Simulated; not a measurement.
C2H5F2NS: several calculations on one system

Part 1: Relaxation

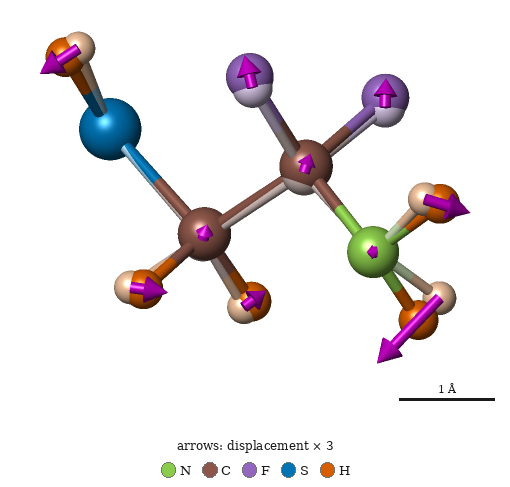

This is a relaxation of C2H5F2NS. The starting structure is drawn faded, the final one solid; purple arrows show the displacements, 3 times their true length. The two geometries are superimposed by the best rigid fit.

Style: ball-and-stick. Shown at a tilt.

The run was meant to prepare an end point of a later path (inversion) calculation, from a guessed geometry; whether the relaxed structure still is that end point isn't judged here.

Method: RKS PBE-D4/def2-SVP.

Input
```yaml
crystal:
  periodic: [false, false, false]
  atoms:
    - { symbol: "N", position_ang: [-1.5389, -0.6794, 0.067] }
    - { symbol: C, position_ang: [-0.1565, -0.4767, 0.0932] }
    - { symbol: F, position_ang: [0.2195, -0.7947, 1.3293] }
    - { symbol: F, position_ang: [0.4292, -1.3934, -0.7468] }
    - { symbol: C, position_ang: [0.322, 0.9237, -0.301] }
    - { symbol: S, position_ang: [2.1383, 1.1319, -0.2051] }
    - { symbol: H, position_ang: [-1.8047, -0.751, -0.9212] }
    - { symbol: H, position_ang: [-1.7179, -1.5268, 0.4736] }
    - { symbol: H, position_ang: [-0.1043, 1.686, 0.4446] }
    - { symbol: H, position_ang: [0.012, 1.1811, -1.2796] }
    - { symbol: H, position_ang: [2.2666, 0.6426, 1.0665] }
basis:
  gaussian: { orbitals: def2-SVP }
hamiltonian:
  xc: pbe
  dispersion: d4
relax:
  f_tol: 0.015
  max_steps: 40
output:
  orbitals: {}
```

Command:
```bash
dft run input.yaml --threads 2 --pin off --max-ram 3072MiB --backend cpu --events-out ev --progress --plain --runs-dir out
```

Q: Atoms of which element are displaced furthest, and by how much?

A: Hydrogen: up to 0.32 Å, against 0.12 Å for fluorine.

Q: Describe the change and its energy.

A: Over 8 geometry steps the energy falls by 36.6 kJ/mol. Largest force component: 3.7 eV/Å at the start, 0.0069 eV/Å at the end. The largest move after the best rigid fit is that of H7, 0.32 Å. By element the largest moves are H 0.32 Å, F 0.12 Å, C 0.07 Å, N 0.04 Å, S 0.02 Å. Among the contacts that change: N1–H8 0.957 → 1.028 Å, C5–H10 1.058 → 1.108 Å, C2–F3 1.331 → 1.376 Å, C5–H9 1.148 → 1.107 Å. Among the angles between lasting bonds that change: S6–C5–H9 105.0° → 111.3°, N1–C2–F4 108.3° → 112.9°, C2–N1–H7 106.5° → 110.9°.

Part 2: Relaxation

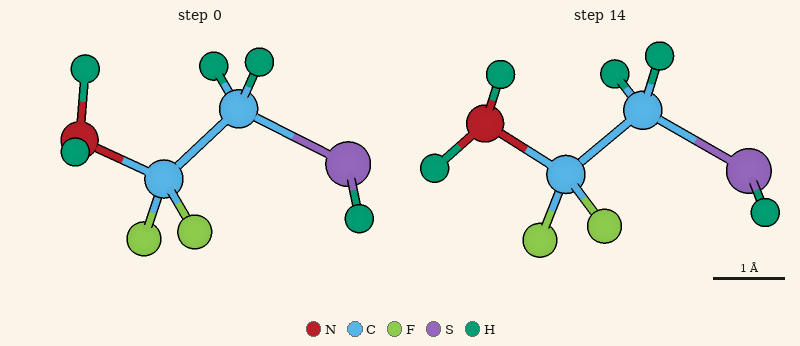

The structure of C2H5F2NS before (left) and after (right) a relaxation, at one scale.

Style: ball-and-stick. Shown at a tilt.

The run was meant to prepare an end point of a later path (inversion) calculation, from a guessed geometry; whether the relaxed structure still is that end point isn't judged here.

All numbers below come from RKS PBE-D4/def2-SVP. Settings: no spin polarisation; force threshold 0.015 eV/Å; at most 40 steps.

> Describe what moved and what it gained.

The atom that moves furthest after the best rigid fit is an H atom (0.88 Å). Largest moves by element: H 0.88 Å, N 0.25 Å, F 0.19 Å, S 0.11 Å, C 0.08 Å. Some distances before and after: C–F 1.331 → 1.406 Å, H–N 0.957 → 1.027 Å, C–H 1.058 → 1.107 Å, C–H 1.148 → 1.110 Å. Bond angles that change, for instance: N–C–F 105.2° → 112.5°, S–C–H 105.0° → 110.8°, C–N–H 106.5° → 111.4°. Among other motions, groups turn about C–N by about 65°. The energy falls by 52.8 kJ/mol in 13 accepted moves (14 points after the start). Largest force component: 3.7 eV/Å at the start, 0.0068 eV/Å at the end. The line search rejected the trial step at point 3 of the run, counted from 0. The run took 39 s on 2 threads of Arm Neoverse V2, with other jobs on the host, peak memory 0.15 GiB.

Part 3: Path

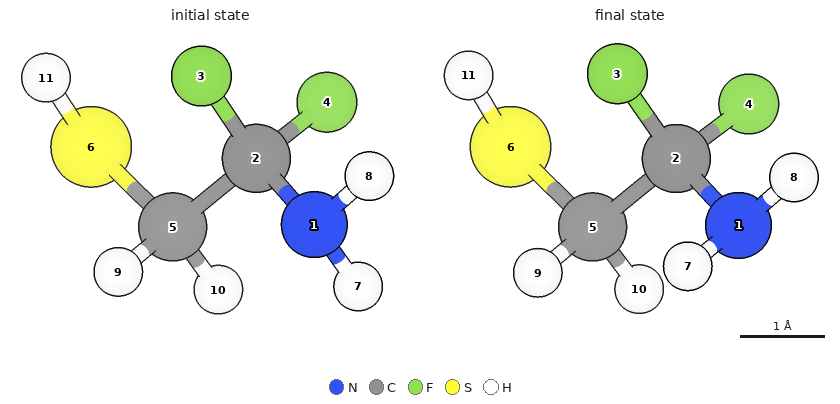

The two relaxed end points of a path for C₂H₅F₂NS. Style: ball-and-stick. Shown from a free direction.

These are results of an electronic-structure code, RKS PBE-D4/def2-SVP, not measurements.

Run with 7 movable images; climbing image; force threshold 0.03 eV/Å; iteration limit 60.

Start:
```xyz
11

N    -1.5296   -0.6540    0.0918
C    -0.1188   -0.5354    0.1042
F     0.3177   -0.8409    1.3730
F     0.5082   -1.4583   -0.7237
C     0.3366    0.8767   -0.2718
S     2.1417    1.1285   -0.2275
H    -1.9052   -0.4538   -0.8414
H    -1.8024   -1.6096    0.3542
H    -0.1862    1.5959    0.3880
H     0.0310    1.0882   -1.3160
H     2.2725    0.8061    1.0896
```

End:
```xyz
11

N    -1.4684   -0.7635   -0.2598
C    -0.0907   -0.5724   -0.0107
F     0.2473   -0.7885    1.3373
F     0.6055   -1.5191   -0.7028
C     0.3673    0.8375   -0.3877
S     2.1418    1.1559   -0.1205
H    -2.0395   -0.0937    0.2655
H    -1.7482   -1.7166    0.0016
H    -0.2529    1.5759    0.1615
H     0.1850    0.9822   -1.4696
H     2.1182    0.8456    1.2056
```

> What barrier does the band find between them, and by what path?

The energy climbs by 2.78 kcal/mol to image 5 and then falls by 3.06 kcal/mol, so the end point sits at −0.28 kcal/mol. The motion is an umbrella inversion at N1. No bond forms or breaks between the ends. Bond angles that change up to the highest image, for instance: H7–N1–H8 108.5° → 119.1°, C2–N1–H7 110.9° → 121.4°. The band converged in 11 iterations. The largest component of the band force went from 21 to 0.017 eV/Å. The climbing image converged on the top of the path. Its vibrational analysis gives one imaginary mode (500i cm⁻¹), as a transition state must have.

Energies of the converged images:

```json
{"image": "0", "path (Å)": "0.00", "E (kcal/mol)": "0.00"}
{"image": "1", "path (Å)": "0.19", "E (kcal/mol)": "0.07"}
{"image": "2", "path (Å)": "0.39", "E (kcal/mol)": "0.32"}
{"image": "3", "path (Å)": "0.58", "E (kcal/mol)": "0.81"}
{"image": "4", "path (Å)": "0.78", "E (kcal/mol)": "1.92"}
{"image": "5", "path (Å)": "0.97", "E (kcal/mol)": "2.78"}
{"image": "6", "path (Å)": "1.25", "E (kcal/mol)": "1.15"}
{"image": "7", "path (Å)": "1.52", "E (kcal/mol)": "-0.08"}
{"image": "8", "path (Å)": "1.80", "E (kcal/mol)": "-0.28"}
```

The geometry at the top of the path:

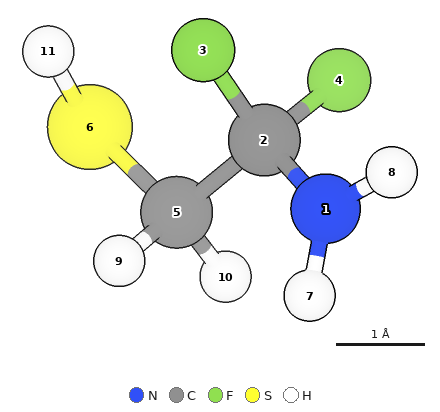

Cost: 3 min on 2 threads of Arm Neoverse V2, with other jobs on the host, peak memory 0.15 GiB.
